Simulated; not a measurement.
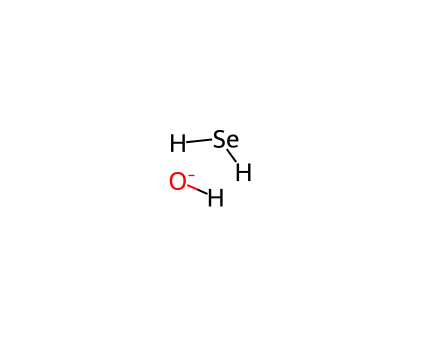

The picture comes from a calculation with the program.

A structural formula. The species has charge −1 and is a spin singlet.

### Transcribe the drawing into SMILES.

[OH-].[SeH2]

### Give the formula, hydrogens included.

H3OSe, charge -1.

### An optimisation with PBE-D4/def2-SVPD gave a structure of which point group?

C1.

The run behind this (5 atoms in its input) took 9.5 s of wall time on 2 threads of Arm Neoverse V1. The host was shared with other jobs. The program was a development build.
